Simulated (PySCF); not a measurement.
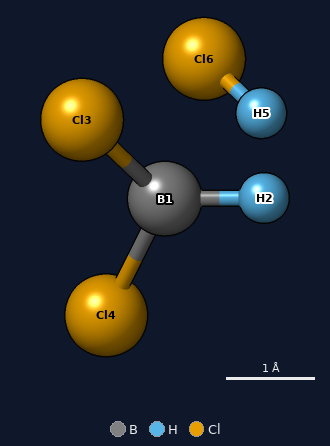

The starting structure (ball-and-stick view, seen at a tilt; atoms are numbered from 1 in the order of the input). Bond lengths as drawn: B–Cl 1.77 Å, B–H 1.15 Å and Cl–H 1.18 Å.

## Geometry relaxation, with input and output: BH₂Cl₃

System: BH₂Cl₃.
Method: RKS PBE0-D4/def2-TZVP, density fitting (PySCF 2.14.0).

The geometry is a transition state displaced along its imaginary mode. The reaction was set up to form B1–Cl6 and H2–H5 and to break B1–H2 and H5–Cl6 (atoms counted from 1 in the order of the input); sticks are drawn by distance alone.

The input
```python
import json, numpy as np
from pyscf import gto, scf, dft, mp, cc
EV, BOHR = 27.211386245988, 0.529177210903
mol = gto.M(atom="""
B -0.238927 -0.137311 -0.463515
H 0.512259 0.681630 -0.755287
Cl 0.239972 -1.805270 -0.795992
Cl -1.929472 0.355416 -0.317706
H 0.818931 0.681598 0.635643
Cl 0.597137 0.223937 1.696857
""", basis="def2-tzvp", charge=0, spin=0, max_memory=7225, verbose=0)
def mean_field(mol, dm=None):
    mf = dft.RKS(mol, xc="pbe0").density_fit()
    mf.conv_tol = 1e-9; mf.grids.level = 4
    mf.kernel(dm0=dm)
    if not mf.converged: mf = mf.newton().run(mf.mo_coeff, mf.mo_occ)
    assert mf.converged
    return mf
def d4(mol):
    from pyscf.dispersion.dftd4 import DFTD4Dispersion
    real = gto.M(atom=[(mol.atom_pure_symbol(i), mol.atom_coord(i)) for i in range(6)], unit='B', charge=mol.charge, spin=None, basis='def2-svp', verbose=0)
    r = DFTD4Dispersion(real, xc="pbe0", atm=True).get_dispersion(grad=True); return r["energy"], r["gradient"]
def energy_and_gradient(mol, dm=None):
    mf = mean_field(mol, dm); e, g = d4(mol)
    return mf, (mf.e_tot + e) * EV, (mf.nuc_grad_method().kernel()[:6] + g) * EV / BOHR
out = {}
# rational-function steps on a BFGS-updated Hessian; the first Hessian (eV/A^2) comes from GFN2-xTB
H = np.load("h0.npy"); x = mol.atom_coords(unit="A").ravel(); dm = old = None; trust = 0.2; steps = []
for it in range(90):
    mol.set_geom_(x.reshape(-1, 3), unit="A"); mf, e, g = energy_and_gradient(mol, dm); g = g.ravel(); dm = mf.make_rdm1()
    print(f"relax step {it + 1}: E = {e:.6f} eV, largest force component {abs(g).max():.4f} eV/A", flush=True); steps.append([e, x.reshape(-1, 3).tolist(), (-g).reshape(-1, 3).tolist()])
    if abs(g).max() < 0.008: out['converged'] = True; break
    if old is not None:
        s, z = x - old[0], g - old[1]
        if s @ z > 1e-8: H = H + np.outer(z, z) / (s @ z) - np.outer(H @ s, H @ s) / (s @ H @ s)
        trust = max(0.03, trust / 2) if e > old[2] + 1e-4 else min(0.35, trust * 1.3)
    w, V = np.linalg.eigh(H); w = np.maximum(abs(w), 0.08); f = V.T @ g; M = np.diag(np.append(w, 0.0)); M[-1, :-1] = M[:-1, -1] = f
    dx = V @ (-f / (w - np.linalg.eigvalsh(M)[0])); big = np.linalg.norm(dx.reshape(-1, 3), axis=1).max(); dx *= min(1, trust / big)
    old = (x, g, e); x = x + dx
out.update(energy=e, forces=steps[-1][2], positions=steps[-1][1], steps=steps)
out['s2'] = mf.spin_square()[0]; out['nelec'] = mol.nelec
print(f"Total energy {out['energy']:.6f} eV, <S^2> {out['s2']:.4f}")
json.dump(out, open("out.json", "w"), default=float)
```

Run on 4 threads of Oxide Virtual Turin-like, 27 GiB of memory available, shared host.

Run as:
```bash
OMP_NUM_THREADS=4 python run.py
```

Log
```
relax step 1: E = -38266.095090 eV, largest force component 5.5302 eV/A
relax step 2: E = -38266.748510 eV, largest force component 1.0197 eV/A
relax step 3: E = -38266.896101 eV, largest force component 0.8153 eV/A
relax step 4: E = -38266.991698 eV, largest force component 0.4606 eV/A
relax step 5: E = -38267.030775 eV, largest force component 0.1207 eV/A
relax step 6: E = -38267.042760 eV, largest force component 0.2073 eV/A
relax step 7: E = -38267.037030 eV, largest force component 0.5897 eV/A
relax step 8: E = -38267.047960 eV, largest force component 0.0872 eV/A
relax step 9: E = -38267.048633 eV, largest force component 0.0351 eV/A
relax step 10: E = -38267.049280 eV, largest force component 0.0240 eV/A
relax step 11: E = -38267.049060 eV, largest force component 0.4437 eV/A
relax step 12: E = -38267.051381 eV, largest force component 0.0514 eV/A
relax step 13: E = -38267.052374 eV, largest force component 0.0759 eV/A
relax step 14: E = -38266.992554 eV, largest force component 1.3878 eV/A
relax step 15: E = -38267.055118 eV, largest force component 0.2438 eV/A
relax step 16: E = -38267.056613 eV, largest force component 0.1705 eV/A
relax step 17: E = -38267.060458 eV, largest force component 0.0764 eV/A
relax step 18: E = -38267.062215 eV, largest force component 0.0564 eV/A
relax step 19: E = -38267.064727 eV, largest force component 0.2438 eV/A
relax step 20: E = -38267.066375 eV, largest force component 0.0995 eV/A
relax step 21: E = -38267.067562 eV, largest force component 0.0366 eV/A
relax step 22: E = -38267.068868 eV, largest force component 0.0686 eV/A
relax step 23: E = -38267.069755 eV, largest force component 0.0849 eV/A
relax step 24: E = -38267.070372 eV, largest force component 0.0533 eV/A
relax step 25: E = -38267.070670 eV, largest force component 0.0466 eV/A
relax step 26: E = -38267.070970 eV, largest force component 0.0364 eV/A
relax step 27: E = -38267.071092 eV, largest force component 0.0130 eV/A
relax step 28: E = -38267.071153 eV, largest force component 0.0063 eV/A
```

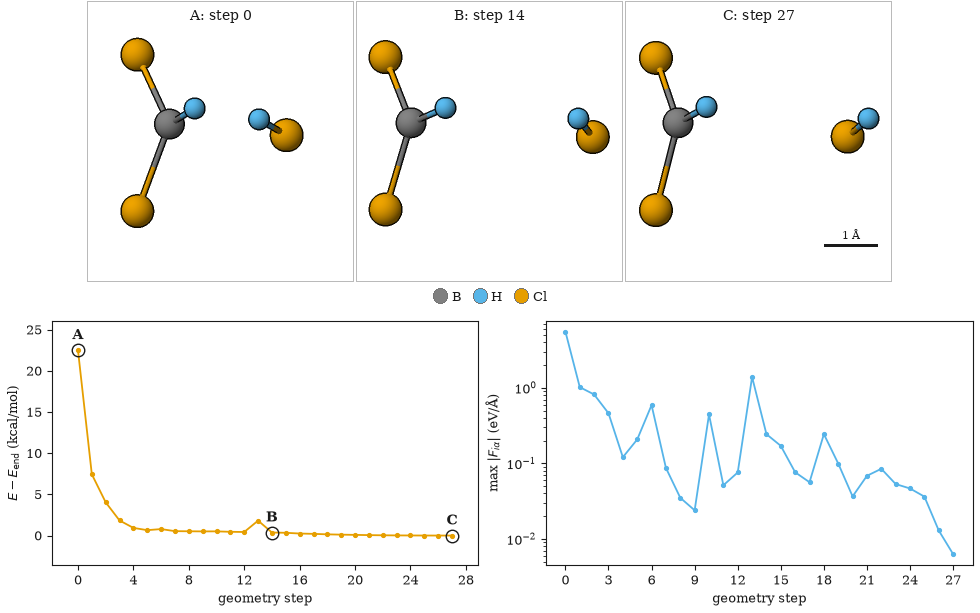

Frames of the relaxation (ball-and-stick view, seen at a tilt) above the curves, on which the letters mark them (the first geometry is step 0 here and step 1 in the log).

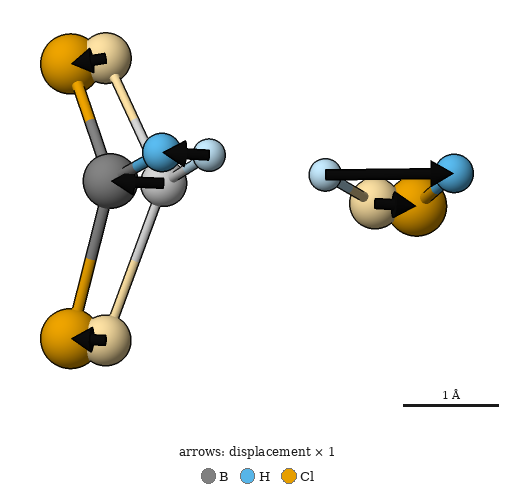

Start (faint) and end (solid) with the displacements as black arrows, at true length (ball-and-stick view, seen at a tilt). The two geometries are laid on each other by the best rigid fit. The energy falls by 22.5 kcal/mol in 27 geometry steps. Largest force component: 5.5 eV/Å at the start, 0.0063 eV/Å at the end. The atom that moves furthest after the best rigid fit is H5 (1.36 Å). By element the largest moves are H 1.36 Å, B 0.57 Å, Cl 0.45 Å. Distances before and after: H5–Cl6 1.177 → 1.280 Å, B1–H2 1.149 → 1.187 Å, B1–Cl3 1.767 → 1.735 Å. Among the angles that change: H2–B1–Cl3 116.6° → 119.6°. (Atoms are counted from 1 in the order of the input.)

```
Total energy -38267.071153 eV, <S^2> 0.0000
```

Trajectory as extended XYZ (Å, eV, eV/Å), 28 frames, from step=1 to step=28
```
6
Properties=species:S:1:pos:R:3:forces:R:3 step=1 energy=-38266.09509
B    -0.2389   -0.1373   -0.4635   -1.5856  -1.4177  -0.7862
H     0.5123    0.6816   -0.7553    0.6809   0.8785  -0.8819
Cl    0.2400   -1.8053   -0.7960   -0.2506   0.3262   0.0408
Cl   -1.9295    0.3554   -0.3177    0.3219  -0.2446  -0.0855
H     0.8189    0.6816    0.6356    1.5503   2.4018  -3.8171
Cl    0.5971    0.2239    1.6969   -0.7168  -1.9440   5.5302
6
Properties=species:S:1:pos:R:3:forces:R:3 step=2 energy=-38266.74851
B    -0.3297   -0.1908   -0.6335    0.6051   0.6308  -0.1223
H     0.5025    0.6679   -0.7380   -0.1820  -0.0510  -0.5956
Cl    0.1622   -1.8062   -0.8355    0.1502  -0.9020  -0.2563
Cl   -1.9403    0.2879   -0.3717   -0.9360   0.1775  -0.0172
H     0.9369    0.7810    0.7220    0.2285   0.2356  -0.0283
Cl    0.6682    0.2602    1.8568    0.1343  -0.0910   1.0197
6
Properties=species:S:1:pos:R:3:forces:R:3 step=3 energy=-38266.89610
B    -0.3466   -0.2029   -0.6569   -0.6674  -0.6530  -0.0439
H     0.4511    0.6439   -0.8631    0.1189   0.1789  -0.2686
Cl    0.1298   -1.8824   -0.8115   -0.1584   0.4855  -0.0097
Cl   -2.0103    0.2488   -0.3392    0.4743  -0.1406  -0.1496
H     0.9999    0.8406    0.7387    0.0093  -0.1711   0.8153
Cl    0.7762    0.3519    1.9320    0.2233   0.3001  -0.3436
6
Properties=species:S:1:pos:R:3:forces:R:3 step=4 energy=-38266.99170
B    -0.3874   -0.2299   -0.7215   -0.1175  -0.1196  -0.0417
H     0.4304    0.6227   -0.8662   -0.0265   0.0079  -0.1554
Cl    0.0768   -1.8905   -0.8831    0.0236   0.0174  -0.0317
Cl   -2.0340    0.2124   -0.4199    0.0028   0.0325  -0.0273
H     1.0705    0.8857    0.8559    0.0020  -0.0997   0.4606
Cl    0.8441    0.3985    2.0340    0.1157   0.1614  -0.2046
6
Properties=species:S:1:pos:R:3:forces:R:3 step=5 energy=-38267.03077
B    -0.4386   -0.2709   -0.7723   -0.0316   0.0062   0.0848
H     0.3759    0.5816   -0.9189    0.0073   0.0335  -0.1207
Cl    0.0381   -1.9260   -0.9043    0.0147  -0.0814  -0.0438
Cl   -2.0751    0.1754   -0.4343   -0.0465   0.0096  -0.0298
H     1.1516    0.9515    0.9261    0.0405   0.0264   0.0660
Cl    0.9492    0.4856    2.1021    0.0155   0.0055   0.0435
6
Properties=species:S:1:pos:R:3:forces:R:3 step=6 energy=-38267.04276
B    -0.4727   -0.3043   -0.7851    0.0926  -0.2073  -0.0706
H     0.3373    0.5396   -0.9816    0.0561   0.0625  -0.0267
Cl    0.0039   -1.9704   -0.8848   -0.0206   0.0822   0.0161
Cl   -2.1052    0.1448   -0.4621   -0.1541   0.0442   0.0437
H     1.2155    1.0114    0.9627    0.0440   0.0481  -0.0293
Cl    1.0216    0.5739    2.1478   -0.0181  -0.0298   0.0669
6
Properties=species:S:1:pos:R:3:forces:R:3 step=7 energy=-38267.03703
B    -0.5162   -0.3360   -0.8132   -0.5897   0.5356   0.0932
H     0.2616    0.5379   -1.0351   -0.0226  -0.0240   0.0317
Cl   -0.0375   -1.9710   -0.9802    0.1128  -0.3882  -0.0117
Cl   -2.1626    0.0936   -0.3750    0.4946  -0.1297  -0.1083
H     1.2986    1.0680    1.0098    0.0324   0.0590  -0.0716
Cl    1.1556    0.6000    2.1891   -0.0277  -0.0528   0.0668
6
Properties=species:S:1:pos:R:3:forces:R:3 step=8 energy=-38267.04796
B    -0.5102   -0.3359   -0.8243    0.0255   0.0089   0.0303
H     0.2992    0.5153   -1.0276   -0.0497  -0.0538  -0.0122
Cl   -0.0329   -2.0000   -0.9091   -0.0231   0.0591  -0.0022
Cl   -2.1436    0.1174   -0.4647    0.0414  -0.0200  -0.0155
H     1.2890    1.0685    1.0197    0.0402   0.0584  -0.0872
Cl    1.0970    0.6262    2.2013   -0.0344  -0.0526   0.0867
6
Properties=species:S:1:pos:R:3:forces:R:3 step=9 energy=-38267.04863
B    -0.5100   -0.3363   -0.8195    0.0047  -0.0069  -0.0270
H     0.2956    0.5122   -1.0318    0.0033   0.0043   0.0024
Cl   -0.0337   -1.9981   -0.9104    0.0023  -0.0069   0.0115
Cl   -2.1430    0.1142   -0.4663   -0.0156   0.0037   0.0154
H     1.2926    1.0734    1.0209    0.0302   0.0351  -0.0237
Cl    1.0950    0.6260    2.2019   -0.0251  -0.0294   0.0213
6
Properties=species:S:1:pos:R:3:forces:R:3 step=10 energy=-38267.04928
B    -0.5142   -0.3400   -0.8254   -0.0045  -0.0208  -0.0165
H     0.2918    0.5064   -1.0402    0.0140   0.0170  -0.0014
Cl   -0.0400   -2.0028   -0.9103    0.0043  -0.0076   0.0096
Cl   -2.1465    0.1122   -0.4713   -0.0171   0.0069   0.0142
H     1.3070    1.0855    1.0321    0.0240   0.0223   0.0069
Cl    1.0955    0.6294    2.2085   -0.0208  -0.0178  -0.0128
6
Properties=species:S:1:pos:R:3:forces:R:3 step=11 energy=-38267.04906
B    -0.5291   -0.3504   -0.8655   -0.0044   0.0397   0.0000
H     0.2867    0.4869   -1.0706    0.0283   0.0360  -0.0047
Cl   -0.0688   -2.0154   -0.9440    0.0038  -0.0675   0.0099
Cl   -2.1605    0.1206   -0.5285   -0.0219  -0.0063   0.0144
H     1.3957    1.1495    1.1379   -0.1104  -0.1899   0.4241
Cl    1.0523    0.5967    2.2573    0.1046   0.1880  -0.4437
6
Properties=species:S:1:pos:R:3:forces:R:3 step=12 energy=-38267.05138
B    -0.5277   -0.3498   -0.8431   -0.0418  -0.0514   0.0246
H     0.2789    0.4921   -1.0669    0.0250   0.0267  -0.0128
Cl   -0.0610   -2.0167   -0.9109    0.0070   0.0157   0.0014
Cl   -2.1585    0.1074   -0.4805    0.0113   0.0079   0.0006
H     1.3584    1.1267    1.0708    0.0164   0.0105   0.0281
Cl    1.0933    0.6295    2.2201   -0.0180  -0.0092  -0.0419
6
Properties=species:S:1:pos:R:3:forces:R:3 step=13 energy=-38267.05237
B    -0.5301   -0.3500   -0.8459   -0.0342  -0.0374   0.0178
H     0.2765    0.4912   -1.0720    0.0237   0.0272  -0.0103
Cl   -0.0637   -2.0166   -0.9148    0.0041   0.0059   0.0042
Cl   -2.1603    0.1091   -0.4822    0.0087   0.0037   0.0032
H     1.3730    1.1378    1.0843    0.0069  -0.0057   0.0610
Cl    1.0838    0.6182    2.2190   -0.0094   0.0063  -0.0759
6
Properties=species:S:1:pos:R:3:forces:R:3 step=14 energy=-38266.99255
B    -0.5517   -0.3504   -0.8659   -0.0259  -0.0282   0.0043
H     0.2479    0.4835   -1.1342    0.0228   0.0353  -0.0050
Cl   -0.0910   -2.0200   -0.9235    0.0008  -0.0058   0.0110
Cl   -2.1743    0.1151   -0.4724    0.0091   0.0014   0.0088
H     1.5295    1.2624    1.2018   -0.7469  -1.0476   1.3687
Cl    0.9846    0.5035    2.1757    0.7399   1.0451  -1.3878
6
Properties=species:S:1:pos:R:3:forces:R:3 step=15 energy=-38267.05512
B    -0.5479   -0.3540   -0.8519   -0.0140   0.0060  -0.0006
H     0.2564    0.4832   -1.1030    0.0067   0.0108   0.0013
Cl   -0.0853   -2.0219   -0.9157   -0.0041  -0.0059   0.0115
Cl   -2.1715    0.1142   -0.4678    0.0166  -0.0096   0.0064
H     1.4339    1.1841    1.1206   -0.0557  -0.1031   0.2251
Cl    1.0655    0.5880    2.2006    0.0503   0.1019  -0.2438
6
Properties=species:S:1:pos:R:3:forces:R:3 step=16 energy=-38267.05661
B    -0.5487   -0.3543   -0.8421   -0.0080  -0.0099  -0.0034
H     0.2510    0.4824   -1.1085    0.0083   0.0159   0.0001
Cl   -0.0821   -2.0218   -0.8980   -0.0071   0.0013   0.0118
Cl   -2.1697    0.1122   -0.4465    0.0103  -0.0071   0.0076
H     1.4338    1.1888    1.1018   -0.0310  -0.0641   0.1544
Cl    1.0636    0.5888    2.1757    0.0273   0.0640  -0.1705
6
Properties=species:S:1:pos:R:3:forces:R:3 step=17 energy=-38267.06046
B    -0.5560   -0.3643   -0.7967    0.0122  -0.0207  -0.0062
H     0.2174    0.4699   -1.1516   -0.0601  -0.0638   0.0240
Cl   -0.0762   -2.0327   -0.7982   -0.0077   0.0764  -0.0024
Cl   -2.1628    0.0978   -0.3345    0.0488   0.0009  -0.0130
H     1.4568    1.2301    1.0124    0.0511   0.0653  -0.0631
Cl    1.0626    0.6023    2.0514   -0.0445  -0.0579   0.0607
6
Properties=species:S:1:pos:R:3:forces:R:3 step=18 energy=-38267.06221
B    -0.5623   -0.3697   -0.7835    0.0099   0.0400  -0.0075
H     0.1959    0.4666   -1.1627   -0.0496  -0.0493   0.0168
Cl   -0.0674   -2.0308   -0.7788   -0.0012   0.0054  -0.0020
Cl   -2.1632    0.0867   -0.2959    0.0306  -0.0059  -0.0109
H     1.4750    1.2549    0.9952    0.0452   0.0564  -0.0447
Cl    1.0617    0.5978    2.0092   -0.0349  -0.0464   0.0484
6
Properties=species:S:1:pos:R:3:forces:R:3 step=19 energy=-38267.06473
B    -0.5883   -0.3984   -0.7713    0.0441   0.0783  -0.0129
H     0.1411    0.4329   -1.2081   -0.0175  -0.0327   0.0004
Cl   -0.0709   -2.0503   -0.7251    0.0072  -0.0536  -0.0038
Cl   -2.1738    0.0584   -0.2431   -0.0441  -0.0023   0.0102
H     1.5591    1.3453    0.9931   -0.1040  -0.1654   0.2438
Cl    1.0712    0.6177    1.9392    0.1144   0.1756  -0.2378
6
Properties=species:S:1:pos:R:3:forces:R:3 step=20 energy=-38267.06638
B    -0.5984   -0.4091   -0.7724    0.0147   0.0652  -0.0033
H     0.1297    0.4172   -1.2255   -0.0528  -0.0594   0.0248
Cl   -0.0839   -2.0631   -0.7120    0.0045  -0.0078  -0.0060
Cl   -2.1816    0.0512   -0.2310    0.0274  -0.0052  -0.0145
H     1.5752    1.3614    0.9861   -0.0287  -0.0523   0.0985
Cl    1.0951    0.6484    1.9386    0.0351   0.0594  -0.0995
6
Properties=species:S:1:pos:R:3:forces:R:3 step=21 energy=-38267.06756
B    -0.6125   -0.4310   -0.7770    0.0205  -0.0169   0.0118
H     0.1117    0.3849   -1.2446    0.0136   0.0028  -0.0117
Cl   -0.0969   -2.0846   -0.6896   -0.0023   0.0079  -0.0026
Cl   -2.1903    0.0400   -0.2381   -0.0322   0.0037   0.0103
H     1.6146    1.4019    0.9970    0.0023  -0.0040   0.0289
Cl    1.1116    0.6912    1.9354   -0.0018   0.0063  -0.0366
6
Properties=species:S:1:pos:R:3:forces:R:3 step=22 energy=-38267.06887
B    -0.6304   -0.4502   -0.7638    0.0195   0.0288  -0.0101
H     0.0795    0.3562   -1.2757   -0.0481  -0.0440   0.0312
Cl   -0.1081   -2.1008   -0.6522   -0.0013   0.0150  -0.0015
Cl   -2.1976    0.0254   -0.1900    0.0299  -0.0013  -0.0125
H     1.6645    1.4519    0.9795   -0.0215  -0.0349   0.0615
Cl    1.1320    0.7184    1.8857    0.0217   0.0362  -0.0686
6
Properties=species:S:1:pos:R:3:forces:R:3 step=23 energy=-38267.06975
B    -0.6392   -0.4624   -0.7509   -0.0078   0.0495  -0.0082
H     0.0583    0.3375   -1.2863   -0.0346  -0.0182   0.0197
Cl   -0.1097   -2.1082   -0.6281    0.0062  -0.0282   0.0052
Cl   -2.1991    0.0161   -0.1578    0.0344  -0.0050  -0.0142
H     1.6963    1.4839    0.9661   -0.0409  -0.0591   0.0824
Cl    1.1388    0.7303    1.8418    0.0429   0.0608  -0.0849
6
Properties=species:S:1:pos:R:3:forces:R:3 step=24 energy=-38267.07037
B    -0.6425   -0.4775   -0.7380    0.0533  -0.0191  -0.0245
H     0.0413    0.3187   -1.2953   -0.0089  -0.0323   0.0105
Cl   -0.1006   -2.1203   -0.5853   -0.0095   0.0419  -0.0053
Cl   -2.1987    0.0021   -0.1452   -0.0386   0.0061   0.0169
H     1.7145    1.5143    0.9476   -0.0136  -0.0207   0.0335
Cl    1.1360    0.7559    1.8022    0.0174   0.0237  -0.0310
6
Properties=species:S:1:pos:R:3:forces:R:3 step=25 energy=-38267.07067
B    -0.6533   -0.4862   -0.7345   -0.0466   0.0019   0.0232
H     0.0234    0.3047   -1.3004    0.0253   0.0355  -0.0279
Cl   -0.1098   -2.1253   -0.5843    0.0081  -0.0334   0.0061
Cl   -2.2042   -0.0044   -0.1221    0.0111  -0.0054  -0.0035
H     1.7415    1.5335    0.9452    0.0262   0.0325  -0.0281
Cl    1.1574    0.7654    1.7831   -0.0239  -0.0314   0.0301
6
Properties=species:S:1:pos:R:3:forces:R:3 step=26 energy=-38267.07097
B    -0.6629   -0.4983   -0.7326   -0.0193   0.0107   0.0031
H     0.0065    0.2893   -1.3170   -0.0128  -0.0091   0.0064
Cl   -0.1127   -2.1352   -0.5664    0.0025   0.0029   0.0012
Cl   -2.2100   -0.0162   -0.1093    0.0295  -0.0042  -0.0111
H     1.7670    1.5621    0.9447   -0.0221  -0.0298   0.0364
Cl    1.1675    0.7847    1.7677    0.0223   0.0293  -0.0359
6
Properties=species:S:1:pos:R:3:forces:R:3 step=27 energy=-38267.07109
B    -0.6654   -0.5040   -0.7296   -0.0014   0.0007  -0.0065
H    -0.0006    0.2826   -1.3199   -0.0060  -0.0058   0.0029
Cl   -0.1092   -2.1385   -0.5572    0.0000   0.0063   0.0024
Cl   -2.2114   -0.0231   -0.1053    0.0078  -0.0007   0.0001
H     1.7746    1.5728    0.9419   -0.0063  -0.0091   0.0130
Cl    1.1703    0.7933    1.7577    0.0062   0.0084  -0.0119
6
Properties=species:S:1:pos:R:3:forces:R:3 step=28 energy=-38267.07115
B    -0.6686   -0.5089   -0.7276   -0.0044  -0.0048   0.0025
H    -0.0084    0.2763   -1.3238   -0.0003   0.0006  -0.0050
Cl   -0.1078   -2.1413   -0.5494   -0.0006   0.0056   0.0010
Cl   -2.2125   -0.0285   -0.0978    0.0056  -0.0009  -0.0004
H     1.7842    1.5832    0.9396   -0.0026  -0.0039   0.0063
Cl    1.1745    0.7996    1.7470    0.0024   0.0032  -0.0045
```

Summary

| quantity | value |
| --- | --- |
| outcome | converged |
| total energy | −38267.0712 eV |
| largest force (length of the vector) at the end | 0.008 eV/Å |
| wall time | 3.3 min (CPU time 11 min) |
| peak memory | 1.4 GiB |
